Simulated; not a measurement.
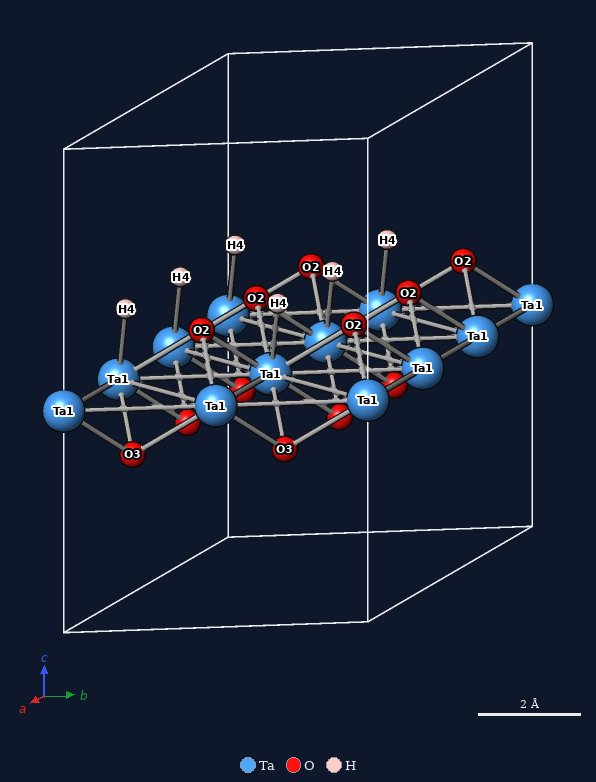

*The structure (ball-and-stick view of the 3 × 2 repeat of the cell, with the vacuum cut short, seen slightly off an axis; atoms are numbered from 1 in the order of the input).*

# Single-point calculation, with input and output: TaHO₂

The run: single-point calculation of TaHO₂ (slab, 4 atoms in the cell). Method and program: DFT, PBE, dispersion d3bj, plane waves, PAW, PAW set soft_1.

### Input file
```yaml
crystal:
  lattice:
    - [3.028350806, 0.0, 0.0]
    - [-1.514175403, 2.6226287296, 0.0]
    - [0.0, 0.0, 17.7525761557]
  atoms:
    - { symbol: Ta, position: [0.0, 0.0, 0.2887630524] }
    - { symbol: O, position: [0.3333333333, 0.6666666666, 0.3522066939] }
    - { symbol: O, position: [0.6666666667, 0.3333333334, 0.2253194108] }
    - { symbol: H, position: [0.3333333333, 1.1666666667, 0.379841655], spin: 1.0 }
basis:
  ecutwfc: 420
kpoints:
  mp_grid: { grid: [0, 9, 1] }
hamiltonian:
  xc: pbe
  pseudopotentials: { kind: paw, paw: { folder: soft_1 } }
  dispersion: d3bj
scf:
  occupations: { method: gaussian, width: 0.1 }
  max_iter: 80
output:
  forces: true
  eigenvalues: true
magnetization:
  spin_polarized: true
efield:
  axis: 3
  dipole_correction: true
  ramp_width: 0.04
```

Run as:
```bash
dft run input.yaml --threads 1 --pin off --max-ram 3072MiB --backend cpu --events-out ev --progress --plain --runs-dir out
```

### What the program printed
```
Error: invalid value for `kpoints.mp_grid.grid`: each dimension must be in 1..=255
```

### What the run reported

```json
{"quantity": "outcome", "value": "refused by the program"}
{"quantity": "hardware", "value": "1 thread of Arm Neoverse V2, 24 GiB of memory available, shared host"}
```

A setting was made wrong on purpose: a mesh with a zero or a mesh and a spacing (`kpoints.mp_grid.grid`). The program refused the input: “invalid value for `kpoints.mp_grid.grid`: each dimension must be in 1..=255”

Cost: the run behind this (4 atoms in its input) lasted 0.05 s of wall time on one thread of Arm Neoverse V2. The machine was shared, and the program was a development build.
